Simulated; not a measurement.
# BPd3C (built on the sites of a database entry of AlPt3C): a soft mode frozen in

Which phase does BPd3C (built on the sites of a database entry of AlPt3C) fall into along its unstable mode, and how much energy does it gain?

Main program and level: unnamed code; DFT PBEsol, scalar-relativistic, plane waves, PAW.

The structure was built from a prototype and need not be the compound's stable phase.

## (1) The starting structure

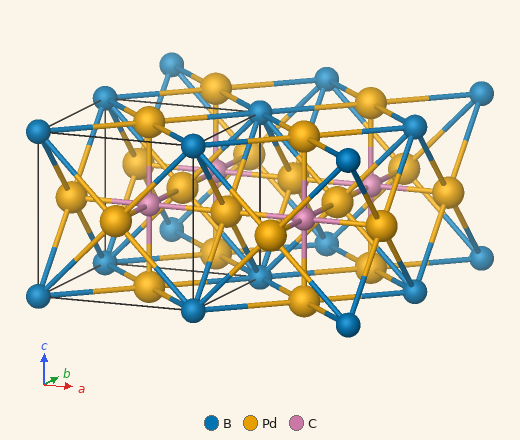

The starting structure, seen slightly off an axis (boron blue, palladium orange, carbon pink). 2×2×1 cells are drawn. Some periodic images of atoms are drawn too.

## (2) The dispersion

The cell comes from relaxations at this level that are not shown. Stability and thermal properties need the whole zone. Linear response on a 2×2×2 q mesh gives force constants as far as a supercell of that size would.

Input file input.yaml:

```yaml
crystal:
  lattice:
    - [4.0038716247, 0.0, 0.0]
    - [0.0, 4.0038716247, 0.0]
    - [0.0, 0.0, 4.0038716247]
  atoms:
    - { symbol: B, position: [0.0, 0.0, 0.0] }
    - { symbol: Pd, position: [0.0, 0.5, 0.5] }
    - { symbol: Pd, position: [0.5, 0.0, 0.5] }
    - { symbol: Pd, position: [0.5, 0.5, 0.0] }
    - { symbol: C, position: [0.5, 0.5, 0.5] }
kpoints:
  mp_grid: { grid: [8, 8, 8] }
hamiltonian:
  xc: pbesol
scf:
  occupations: { method: methfessel_paxton, width: 0.15 }
output:
  eigenvalues: true
phonons:
  method: dfpt
  qmesh: [2, 2, 2]
  temperatures: { t_max: 1000, t_step: 50 }
  qpath:
    path:
      - [[0.0, 0.0, 0.0], [0.0, 0.5, 0.0], [0.5, 0.5, 0.0], [0.0, 0.0, 0.0], [0.5, 0.5, 0.5], [0.0, 0.5, 0.0]]
      - [[0.5, 0.5, 0.5], [0.5, 0.5, 0.0]]
    npoints: 10
```

Run with:

```bash
$ dft run input.yaml --threads 8 --pin off --max-ram 14336MiB --backend cpu --events-out ev --progress --plain --runs-dir out
```

Numbers of over 12 decimals in the logs are rounded to 6 here.

Log:

```text
Engine: dft, aarch64-unknown-linux-gnu
Pseudopotentials: kind: paw
Pseudopotential: B, paw, valence charge 3, recommended cutoff 420 eV (normal), B.paw
Pseudopotential: Pd, paw, valence charge 18, recommended cutoff 420 eV (normal), Pd.paw
Pseudopotential: C, paw, valence charge 4, recommended cutoff 420 eV (normal), C.paw
Functional definition: PBEsol
  exchange = pbesol_x
  correlation = pbesol_c
Crystal: 5 atoms, lattice volume = 64.186 Å³
Basis set: ecut = 420 eV, 1237 PW (Γ), exchange–correlation on 54×54×54 points (8 copies of the dense FFT grid, shifted against one another)
Bands: 37, of which v1, the nominal top of the filled ones, is band 31 counted from 1 (30 counted from 0)
Symmetry: 48 space group operations
k-points: 35 of 512
Non-local potential: B, projectors of the file, l = 0: 2, l = 1: 2, l = 2: 1
Non-local potential: Pd, projectors of the file, l = 0: 2, l = 1: 2, l = 2: 2, l = 3: 1
Non-local potential: C, projectors of the file, l = 0: 2, l = 1: 2, l = 2: 1
PAW form: soft (Blöchl's): semilocal exchange-correlation on the pseudo side does not see the compensation charge
PAW frozen core: B, regenerated for the run's functional, and the local potential with it (the file was generated under x = pbe(κ = 0.804, μ = 0.219515), c = pbe(β = 0.066725))
PAW frozen core: Pd, regenerated for the run's functional, and the local potential with it (the file was generated under x = pbe(κ = 0.804, μ = 0.219515), c = pbe(β = 0.066725))
PAW frozen core: C, regenerated for the run's functional, and the local potential with it (the file was generated under x = pbe(κ = 0.804, μ = 0.219515), c = pbe(β = 0.066725))
PAW one-centre angular grid: B, 110 points (default); XC on 64 Gauss nodes
PAW one-centre angular grid: Pd, 590 points (default); XC on 64 Gauss nodes
PAW one-centre angular grid: C, 110 points (default); XC on 64 Gauss nodes
Initial density: superposition of atomic densities (neutral atoms: chi_scale 0, normalization atom), corrected by the library's trained network
Initial wavefunctions: pseudopotential atomic-orbital guess
Functional: x = pbesol(κ = 0.804, μ = 0.123457), c = pbesol(β = 0.046)
SCF iter   1: F=—  HF=-21114.768589 eV  |F-HF|=—  |Δ(HF+E_count)|=         —  Δρ=1.22e-2  dr2=1.20e-1  ethr=1.77e-3  ⟨swp⟩=5.0  Hψ=4912  notcnv=0
preconditioner: auto → Kerker (q_TF=auto, 2.705 Å⁻¹)  [metal: Δε(μ)=0.052 eV  Ē_g=7.855 eV  σ=0.150 eV  W_gap=0.28  n_scr=18 (ndim 8)  ℏωp=28.2 eV  f_vac=0.000  D(μ)=3.15/eV (n_scr^D=26)]
SCF iter   2: F=—  HF=-21114.748699 eV  |F-HF|=—  |Δ(HF+E_count)|=   1.99e-2  S|Δr|=    0.00e0  Δρ=6.81e-3  dr2=4.10e-2  ethr=1.97e-4  ⟨swp⟩=1.0  Hψ=1575  notcnv=0
SCF iter   3: F=—  HF=-21114.738737 eV  |F-HF|=—  |Δ(HF+E_count)|=   9.96e-3  S|Δr|=    0.00e0  Δρ=7.69e-4  dr2=2.61e-4  ethr=6.72e-5  ⟨swp⟩=2.0  Hψ=1776  notcnv=0
SCF iter   4: F=—  HF=-21114.738691 eV  |F-HF|=—  |Δ(HF+E_count)|=   4.55e-5  S|Δr|=    0.00e0  Δρ=2.64e-4  dr2=5.01e-5  ethr=4.27e-7  ⟨swp⟩=2.1  Hψ=1989  notcnv=0
SCF iter   5: F=—  HF=-21114.738683 eV  |F-HF|=—  |Δ(HF+E_count)|=   8.36e-6  S|Δr|=    0.00e0  Δρ=5.59e-5  dr2=1.62e-6  ethr=8.22e-8  ⟨swp⟩=2.4  Hψ=1840  notcnv=0
SCF iter   6: F=—  HF=-21114.738690 eV  |F-HF|=—  |Δ(HF+E_count)|=   6.98e-6  S|Δr|=    0.00e0  Δρ=1.48e-5  dr2=2.08e-7  ethr=2.66e-9  ⟨swp⟩=2.0  Hψ=1619  notcnv=0  defer=1
SCF iter   7: F=—  HF=-21114.738690 eV  |F-HF|=—  |Δ(HF+E_count)|=   1.95e-8  S|Δr|=    0.00e0  Δρ=3.29e-6  dr2=6.20e-9  ethr=3.40e-10  ⟨swp⟩=1.7  Hψ=1510  notcnv=0  defer=1
SCF iter   8: F=—  HF=-21114.738690 eV  |F-HF|=—  |Δ(HF+E_count)|=  2.69e-10  S|Δr|=    0.00e0  Δρ=5.64e-7  dr2=1.38e-10  ethr=1.02e-11  ⟨swp⟩=1.6  Hψ=1435  notcnv=0  defer=1
SCF iter   9: F=-21114.738690 eV  HF=-21114.738690 eV  |F-HF|=1.09e-11  |Δ(HF+E_count)|=  1.09e-11  S|Δr|=    0.00e0  Δρ=1.04e-7  dr2=7.14e-12  ethr=1.00e-12  ⟨swp⟩=9.4  Hψ=6035  notcnv=0
SCF 1 converged in 9 iterations: F = -21114.738690 eV  dr2 = 7.14e-12
  greatest PAW one-centre occupation: 0.999 electrons in one spin orbital (limit 2), on the Pd atom at site 2 (counted from 0), in its partial waves of l = 0
phonons: the bands overlap, so this run is a metal and interpolates without the dipole-dipole term. If the crystal is really an insulator or semiconductor, its LO-TO splitting is missing
NSCF: frozen V_eff on 35 k-points
WARN: eigensolver did not converge (k=4): 1 band(s) unlocked after 20 sweeps at ethr=1.36e-12 eV (storage-precision floor; scheduled 1.00e-12 eV) (lowest unlocked band 36, counted from 0; max residual 4.67e-6 eV among the unlocked bands, 4.67e-6 eV over every band; other slots of this pass that fall short are told together in one closing line; warning suppressed until the next SCF loop or pass starts)
NSCF: frozen V_eff on 125 k-points
DFPT response loops at q = (0, 0, 0) (fractional): preconditioner auto → Kerker (q_TF=auto, 2.705 Å⁻¹) (partly filled bands, converged f_vac=0.000); β = 1.00, the filter's whole step (`scf.mixing.beta` (0.50) is not read by the response loops under this deck's `scf.mixing.preconditioner`; to damp them name `kerker` or `kerker_dos`, under which they read `scf.mixing.beta`, and type it under 1.00, their step now; both keys bind the ground state too); Broyden in place of MSR1
NSCF: frozen V_eff on 250 k-points
DFPT response loops at q = (0, 0, -0.5) (fractional): mixed as the last ones told, above
NSCF: frozen V_eff on 250 k-points
DFPT response loops at q = (0, -0.5, -0.5) (fractional): mixed as the last ones told, above
NSCF: frozen V_eff on 250 k-points
DFPT response loops at q = (-0.5, -0.5, -0.5) (fractional): mixed as the last ones told, above
SCF converged after 9 iterations
Stability not checked: this state was not tested for a lower state beside it, because cold or Methfessel-Paxton smearing, or corrected tetrahedra, fill the levels in a way that the test cannot read (fill_not_monotonic; see scf.lower_state_search)
Free energy (F): -21114.738690 eV
Harris-Foulkes:  -21114.738690 eV  (|F-HF|=1.09e-11)
Internal energy: -21114.742141 eV  (E = F + TS)
E sigma→0 (E₀):  -21114.739553 eV
Entropy (-TS):   0.003451 eV (0.690 meV/atom)
Fermi energy:    16.123938 eV
--- Per-component energies (eV) ---
  E_band       = -595.536762
  E_kinetic    = 1664.957786
  E_local      = -6972.479147  (includes V_loc(G=0)·N_el)
  E_nonlocal   = 699.129395
  E_hartree    = 2867.990008
  E_xc         = -578.723481
  E_vxc        = -725.825512  (∫ρ·V_xc dr)
  E_paw        = -11224.935390  (= ΣΔE_a)
  E_vpaw       = -997.300174  (= ΣTr[D̂ρ^β])
  E_aug_tail   = 0.000637  (compensation charges beyond the density's cutoff)
  E_ewald      = -7571.625333
  E_core_change = 0.943384  (= ΣΔE_core)
  E_smearing   = 0.003451  (= −TS)
  E_closure    = 0.000000  (closes the sum)
  Σ components = -21114.738690   (vs F -21114.738690, Δ=0.00e0)
--- Band table (eV; the first three rows and the last of 35) ---
  k-point 0: bands = [... 27 lower, 15.0689, 15.0689, 15.0689, 15.2073, 16.8770, 16.8770, 16.8770, 17.0067, ... 2 higher]
  k-point 1: bands = [... 27 lower, 15.0691, 15.1081, 15.2592, 15.2592, 16.4705, 17.0806, 17.0806, 17.7518, ... 2 higher]
  k-point 2: bands = [... 27 lower, 14.8288, 15.0696, 15.7065, 15.7065, 16.6550, 17.5778, 17.5778, 18.3793, ... 2 higher]
  k-point 34: bands = [... 27 lower, 14.1610, 14.9808, 14.9808, 14.9808, 15.5653, 18.4970, 18.4970, 18.4970, ... 2 higher]
--- Phonons (Γ-DFPT): 4 representative perturbations + reference (Σ response iterations 14) ---
  ASR residual: 6.262e-5 → 0.000e0 eV/Å²; symmetrization residual: 4.958e-6 eV/Å²
  ASR residual per site (eV/Å²): 1.85e-5 6.26e-5 6.26e-5 6.26e-5 2.98e-5
  Γ frequencies (cm⁻¹): -294.90 -294.90 -294.90 -98.08 -98.08 -98.08 0.00 0.00 0.00 57.09 57.09 57.09 453.38 453.38 453.38
--- Phonons (arbitrary-q DFPT): 4 irreducible q on the 2×2×2 mesh ---
  q = [0.0000, 0.0000, 0.0000] (star 1, of the zone-centre solve; hermiticity 5.14e-7, symmetrization 1.16e-12): -294.90 -294.90 -294.90 -98.08 -98.08 -98.08 -0.00 -0.00 0.00 57.09 57.09 57.09 453.38 453.38 453.38
  q = [0.0000, 0.0000, -0.5000] (star 3, 9 solved perturbations in 975 linear systems a pass and spin channel, the states on 125 of 512 k-point pairs; hermiticity 4.79e-7, symmetrization 5.40e-12): -280.51 -280.51 -161.07 -126.96 -103.05 -103.05 -102.56 -79.90 -79.90 99.92 99.92 219.64 458.88 458.88 688.29
  q = [0.0000, -0.5000, -0.5000] (star 3, 9 solved perturbations in 975 linear systems a pass and spin channel, the states on 125 of 512 k-point pairs; hermiticity 3.61e-7, symmetrization 5.26e-12): -272.50 -237.59 -237.59 -135.14 -116.44 -114.56 -114.56 -57.74 -57.74 128.41 191.02 257.74 466.33 704.40 704.40
  q = [-0.5000, -0.5000, -0.5000] (star 1, 4 solved perturbations in 350 linear systems a pass and spin channel, the states on 125 of 512 k-point pairs; hermiticity 7.03e-9, symmetrization 5.00e-12): -252.92 -252.92 -252.92 -119.25 -119.25 -119.25 107.46 107.46 107.46 188.13 188.13 305.64 712.03 712.03 712.03
  sum rule: each row above includes the acoustic sum rule's correction from the zone centre's row sums; it moved no ω² by more than (0.82 cm⁻¹)²
  mesh force constants: q→R imaginary residual 3.77e-18; ASR residual 6.262e-5 → 0.000e0 eV/Å²; symmetrization residual 2.842e-14 eV/Å²
  interpolated dispersion: 62 rows × 15 modes
  density of states and harmonic sums: on the 16×16×16 q-mesh, interpolated from the force constants of a 2×2×2 supercell (no non-analytic term)
  largest difference from the sums on the solved wave vectors: F 5.22e-3 eV, S 6.56e-6 and C_V 1.29e-5 eV/K
  zero-point energy: 0.143847 eV/cell   skipped modes (ω ≤ 0): 1390, of them read as no rigid motion or as one in doubt: 1387 (8.514e0 modes/cell left out, lowest -294.90 cm⁻¹)   left out of the sums: 5.68e-1 of the cell's modes: C_V's classical limit lies that fraction below 3 k_B per atom; for a crystal, a wire or a layer, F and S can be off by more, and a phonons.interpolated_qmesh denser along its periods is the remedy for the sampling
```

It took 91 s on 8 threads of Arm Neoverse V2, shared host; peak memory 1.1 GiB.

The column dr2 measures how far the density is from self-consistency, as an energy; F and HF (Harris–Foulkes) agree once it is small.

Numbers from this step:

```yaml
volume_per_atom: 12.84 Å³
gap_on_the_k_mesh: 0 eV
sum_rule_residual_before_enforcement: 6.26e-5 eV/Å²
lowest_frequency_on_the_path: -294.9 cm⁻¹
point_group: m-3m
highest_frequency_on_the_path_or_at_a_solved_wavevector: 712.0 cm⁻¹
highest_optical_mode_at_the_zone_centre_no_lo_to_term: 453.4 cm⁻¹
lowest_optical_zone_centre_mode: -294.9 cm⁻¹
lowest_mode_on_the_q_mesh_acoustic_modes_at_gamma_apart: -294.9 cm⁻¹
```

Frequencies (cm⁻¹) solved at each irreducible wavevector; negative means imaginary. Frequencies by wavevector, by row:

```csv
q in reciprocal lattice units,star,mode 1,mode 2,mode 3,mode 4,mode 13,mode 14,mode 15
0 0 0,1,-294.9,-294.9,-294.9,-98.1,453.4,453.4,453.4
0 0 -0.5,3,-280.5,-280.5,-161.1,-127,458.9,458.9,688.3
0 -0.5 -0.5,3,-272.5,-237.6,-237.6,-135.1,466.3,704.4,704.4
-0.5 -0.5 -0.5,1,-252.9,-252.9,-252.9,-119.2,712,712,712
```

Interpolated from a 2×2×2 q mesh, rough between the solved points. The phonon branches at the labelled points (cm⁻¹):

```csv
point,branch 1,branch 2,branch 3,branch 4,branch 12,branch 13,branch 14,branch 15
Γ,-295,-295,-295,-98,57,453,453,453
X,-280,-280,-161,-127,220,459,459,688
M,-272,-238,-238,-135,258,466,704,704
Γ,-295,-295,-295,-98,57,453,453,453
R,-253,-253,-253,-119,306,712,712,712
X,-280,-280,-161,-127,220,459,459,688
jump to R,-253,-253,-253,-119,306,712,712,712
M,-272,-238,-238,-135,258,466,704,704
```

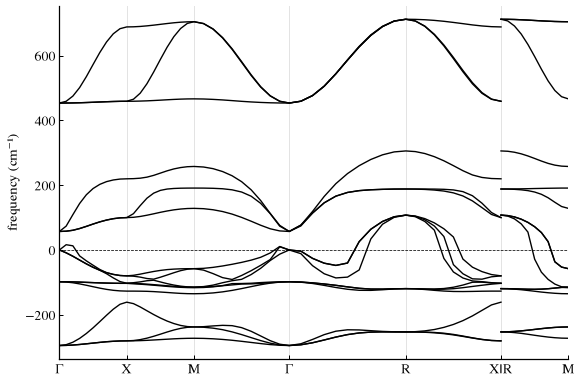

Phonon branches along the path.

Symmetry leaves 4 wavevectors to solve. The lowest mode among them, the acoustic zeros apart, lies at Γ and is imaginary, 294.9i cm⁻¹, so the energy falls along it.

## (3) The mode frozen in, largest atomic shift 0 Å

The mode followed lies at q = (0, 0, -0.5) with frequency 280.5i cm⁻¹ and is 2-fold degenerate, one of the unstable modes though not the softest. At small amplitude the distorted cell has space group no. 51 by a symmetry search on the positions. The undistorted cell that holds it gives the zero of energy on the same k mesh.

System of this step: BPd3C (built on the sites of a database entry of AlPt3C). Symmetry: Pm-3m, No. 221, cubic system. The conventional cell has a = 4.004 Å, b = 4.004 Å, c = 4.004 Å, α = 90.00°, β = 90.00°, γ = 90.00°. Nearest to B lie 12 Pd at 2.83 Å. Nearest to Pd lie 2 C at 2.00 Å and 8 Pd at 2.83 Å and 4 B at 2.83 Å. Pd has 2 C at 2.00 Å and 8 Pd at 2.83 Å and 4 B at 2.83 Å nearest. Nearest to C lie 6 Pd at 2.00 Å. Farther neighbours are not listed.

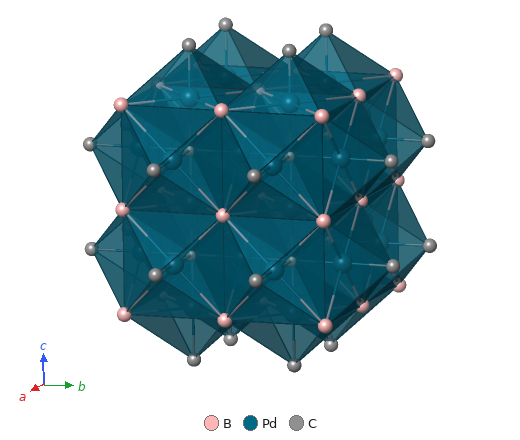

The cell of this step (boron pink, palladium blue, carbon grey). 2×2×1 cells are drawn. Some periodic images of atoms are drawn too.

Input file input.yaml:

```yaml
crystal:
  lattice:
    - [4.0038716247, 0.0, 0.0]
    - [0.0, 4.0038716247, 0.0]
    - [0.0, 0.0, 8.0077432494]
  atoms:
    - { symbol: B, position: [0.0, 0.0, 0.5] }
    - { symbol: B, position: [0.0, 0.0, 0.0] }
    - { symbol: Pd, position: [0.0, 0.5, 0.25] }
    - { symbol: Pd, position: [0.0, 0.5, 0.75] }
    - { symbol: Pd, position: [0.5, 0.0, 0.25] }
    - { symbol: Pd, position: [0.5, 0.0, 0.75] }
    - { symbol: Pd, position: [0.5, 0.5, 0.0] }
    - { symbol: Pd, position: [0.5, 0.5, 0.5] }
    - { symbol: C, position: [0.5, 0.5, 0.25] }
    - { symbol: C, position: [0.5, 0.5, 0.75] }
kpoints:
  mp_grid: { grid: [8, 8, 4] }
hamiltonian:
  xc: pbesol
scf:
  occupations: { method: methfessel_paxton, width: 0.15 }
output:
  forces: true
  stress: true
  eigenvalues: true
```

Log:

```text
[...]
Crystal: 10 atoms, lattice volume = 128.372 Å³
Basis set: ecut = 420 eV, 2475 PW (Γ), exchange–correlation on 54×54×108 points (8 copies of the dense FFT grid, shifted against one another)
Bands: 74, of which v1, the nominal top of the filled ones, is band 61 counted from 1 (60 counted from 0)
Symmetry: 32 space group operations
[...]
k-points: 45 of 256
[...]
k-point 0: bands = [... 57 lower, 15.0689, 15.0703, 15.2073, 16.2874, 16.2874, 16.8771, 16.8771, 16.8771, ... 9 higher]
  k-point 1: bands = [... 57 lower, 15.1081, 15.2592, 15.2592, 16.1226, 16.1226, 16.4706, 16.8565, 17.0807, ... 9 higher]
  k-point 2: bands = [... 57 lower, 15.0696, 15.7065, 15.7065, 15.7065, 15.7065, 16.6550, 16.6550, 17.5778, ... 9 higher]
  k-point 44: bands = [... 57 lower, 14.5530, 15.6067, 15.6067, 15.6067, 15.6067, 17.2018, 17.2018, 17.9799, ... 9 higher]
[key lines of the parts left out:]
SCF converged after 7 iterations
Free energy (F): -42229.477380 eV
Fermi energy:    16.123958 eV
P = ⅓ Tr σ = 0.0028 GPa (0.028 kbar)
```

The job ended after 2.6 s (8 threads; peak memory 0.84 GiB).

Numbers from this step:

```yaml
pressure: 0.002781 GPa
energy_from_the_undistorted_cell: 0 meV/atom
```

The run ends at a pressure of 0.00 GPa.

## (4) The mode frozen in, largest atomic shift 0.6 Å

The atoms are moved along the unstable eigenvector, the largest shift by 0.6 Å, with the cell fixed.

input.yaml, the sections that differ from step 3:

```yaml
crystal:
  lattice:
    - [4.0038716247, 0.0, 0.0]
    - [0.0, 4.0038716247, 0.0]
    - [0.0, 0.0, 8.0077432494]
  atoms:
    - { symbol: B, position: [-0.1498549545, 0.0, 0.5] }
    - { symbol: B, position: [0.1498549545, 0.0, 0.0] }
    - { symbol: Pd, position: [0.0, 0.5, 0.25] }
    - { symbol: Pd, position: [0.0, 0.5, 0.75] }
    - { symbol: Pd, position: [0.5, 0.0, 0.25] }
    - { symbol: Pd, position: [0.5, 0.0, 0.75] }
    - { symbol: Pd, position: [0.4885165071, 0.5, 0.0] }
    - { symbol: Pd, position: [0.5114834929, 0.5, 0.5] }
    - { symbol: C, position: [0.5, 0.5, 0.25] }
    - { symbol: C, position: [0.5, 0.5, 0.75] }
# kpoints, hamiltonian, scf, output: as in step 3
```

Log:

```text
[...]
Crystal: 10 atoms, lattice volume = 128.372 Å³
Basis set: ecut = 420 eV, 2475 PW (Γ), exchange–correlation on 54×54×108 points (8 copies of the dense FFT grid, shifted against one another)
Bands: 74, of which v1, the nominal top of the filled ones, is band 61 counted from 1 (60 counted from 0)
Symmetry: 8 space group operations
[...]
k-points: 75 of 256
[...]
k-point 0: bands = [... 57 lower, 15.0578, 15.0660, 15.0859, 16.1730, 16.2054, 16.6725, 16.8379, 17.0588, ... 9 higher]
  k-point 1: bands = [... 57 lower, 15.0579, 15.1203, 15.2145, 16.0060, 16.0479, 16.5151, 16.6837, 17.6239, ... 9 higher]
  k-point 2: bands = [... 57 lower, 15.0579, 15.5811, 15.5811, 15.6501, 15.6501, 16.6168, 16.6168, 18.0051, ... 9 higher]
  k-point 74: bands = [... 57 lower, 14.5070, 15.6380, 15.6380, 15.7219, 15.7219, 17.4776, 17.4776, 17.6910, ... 9 higher]
[key lines of the parts left out:]
SCF converged after 7 iterations
Free energy (F): -42230.453873 eV
Fermi energy:    16.183307 eV
P = ⅓ Tr σ = 3.0950 GPa (30.950 kbar)
```

Run time: 4.3 s. Hardware: 8 threads; peak memory 0.98 GiB.

This step gave:

```yaml
pressure: 3.095 GPa
energy_from_the_undistorted_cell: -97.36 meV/atom
```

The energy, extrapolated to zero smearing, is -97.36 meV/atom against the undistorted cell.

The run ends at a pressure of 3.09 GPa, with forces up to 1.2 eV/Å.

## (5) Energy along the mode, all amplitudes (two of the runs are shown above)

An imaginary frequency means negative curvature, so the energy should fall and then rise again as anharmonic terms take over.

Numbers from this step:

```yaml
depth_at_the_lowest_point_sampled: 97.36 meV/atom
largest_atomic_shift_at_that_point: 0.6 Å
```

The energy from the parent by largest atomic shift:

```csv
largest atomic shift (Å),energy from the parent (meV/atom)
0.000,0
0.040,-0.529
0.080,-2.11
0.140,-6.42
0.220,-15.6
0.320,-32.1
0.450,-60.0
0.600,-97.4
```

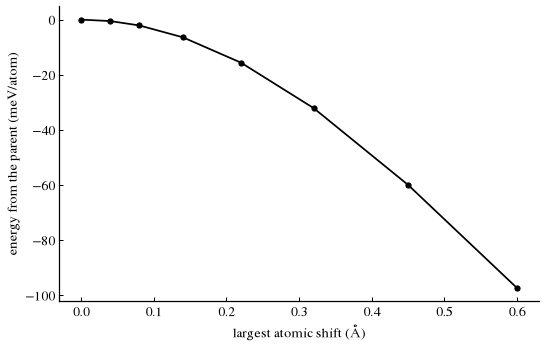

Energy from the parent against largest atomic shift.

Displacement at unit largest shift by atom:

```csv
atom,x (Å),y (Å),z (Å),size
B1,-1.00,0.00,0.00,1.00
B2,1.00,0.00,0.00,1.00
Pd3,0.00,0.00,0.00,0.00
Pd4,0.00,0.00,0.00,0.00
Pd5,0.00,0.00,0.00,0.00
Pd6,0.00,0.00,0.00,0.00
Pd7,-0.08,0.00,0.00,0.08
Pd8,0.08,0.00,0.00,0.08
C9,0.00,0.00,0.00,0.00
C10,0.00,0.00,0.00,0.00
```

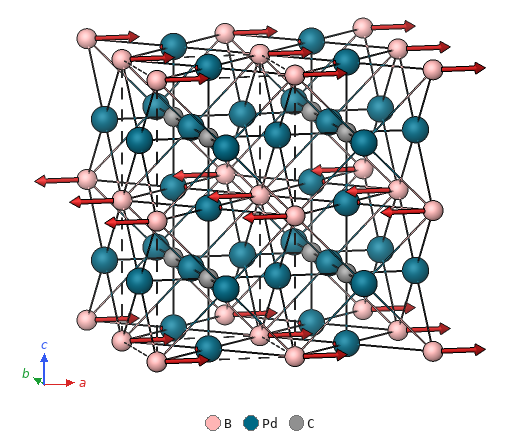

Displacement at unit largest shift as arrows, the longest 1 Å. 2×2×1 cells are drawn. Some periodic images of atoms are drawn too.

The lowest of the steps tried is the last one, at 0.6 Å, 97.4 meV/atom below the parent; the bottom of the well need not coincide with a step.

(Continued in part 2 of 3.)

[Logs are printed without paths, hosts, clocks, repeated set-up lines and the standing remarks that a program may print on its own settings, such as how far it seeks lower states.]

[Hosts, paths, dates, database ids (printed as entryN), source tags and the programs' standing remarks are cut or masked in the printed files.]
